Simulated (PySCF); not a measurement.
C7H11NOSi

Input file:

```
{"job": {"kind": "nmr", "xc": "PBE0", "basis": "pcSseg-1"}, "charge": 0, "multiplicity": 1}
C     -4.314180    -0.256788     0.085625
O     -2.959530    -0.473824     0.310908
Si    -1.738633     0.420333    -0.275056
N     -0.429138    -0.466325     0.393206
C      0.917332    -0.225058     0.264134
C      1.846192    -1.078714     0.862638
C      3.201786    -0.849124     0.734164
C      3.662380     0.236801     0.009050
C      2.747756     1.091152    -0.584862
C      1.390657     0.866602    -0.462194
H     -4.607906     0.749436     0.393672
H     -4.555656    -0.375711    -0.973391
H     -4.878066    -0.988129     0.665850
H     -1.733462     0.418347    -1.743275
H     -1.805870     1.798612     0.226890
H     -0.646527    -1.286693     0.940663
H      1.492165    -1.929283     1.429501
H      3.903405    -1.523885     1.203034
H      4.722031     0.415470    -0.093133
H      3.095784     1.942653    -1.151514
H      0.680560     1.531072    -0.926976
```

Command:

```sh
OMP_NUM_THREADS=1 python probes_run.py task.json out
```

Geometry: GFN2-xTB.

All numbers below come from PBE0/pcSseg-1, SCF density, gas phase, non-relativistic in PySCF.

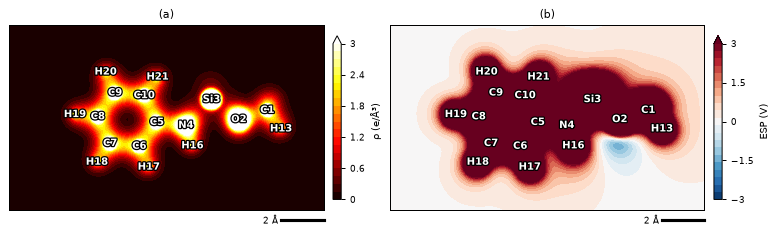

Figure 1. (a) electron density; (b) molecular electrostatic potential on the plane of atoms C8, C7 and H18.

> What do the fields say about this system?

Atoms in the plane: C, O, Si, N and H. C–N (1.37 Å): ρ is about 2.2 e/Å³ halfway. C–C (1.38 Å): ρ at the midpoint is about 2.1 e/Å³. C–O (1.39 Å): ρ at the midpoint is about 2.1 e/Å³, with its minimum of 1.8 e/Å³ about 0.5 Å from C. Si–O (1.62 Å): ρ at the midpoint is about 1.2 e/Å³. Si–N (1.72 Å): ρ is about 1.1 e/Å³ halfway. In this plane, outside the dense part of the molecule, the potential is most negative (−1.5 V) near O2.

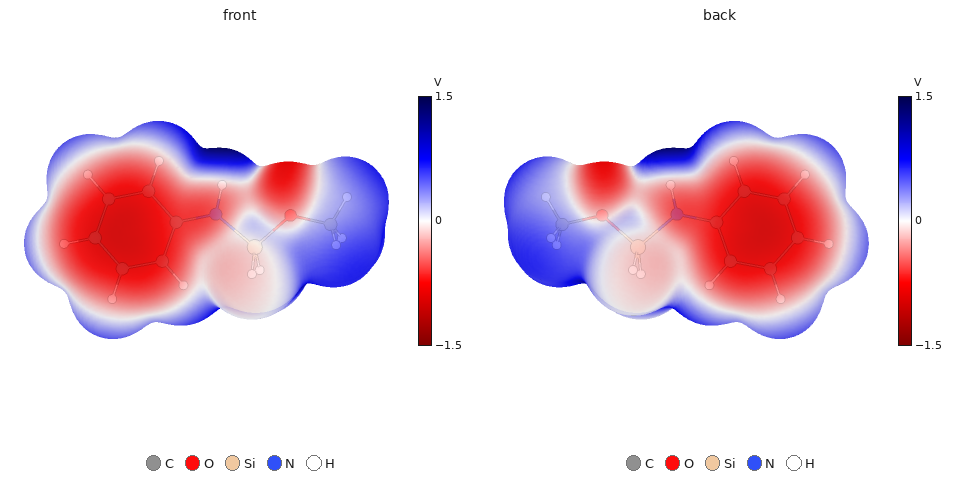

Figure 2. The electrostatic potential painted on the density surface at 0.001 e/bohr³, seen from the front and from behind; red is negative and blue positive.

> Which sites attract a positive test charge, and which a negative one?

A positive charge is drawn to the negative regions and a negative charge to the positive ones. The most negative region (about −0.9 V) lies over the π face of the C atoms, the most positive (about +1.3 V) over H16.

The PBE0/pcSseg-1 NMR shielding run behind this (21 atoms in its input) took 1.9 min of wall time on one thread of Arm Neoverse N1, with a peak memory of 1.1 GiB. The host was shared with other jobs, which can slow a run.
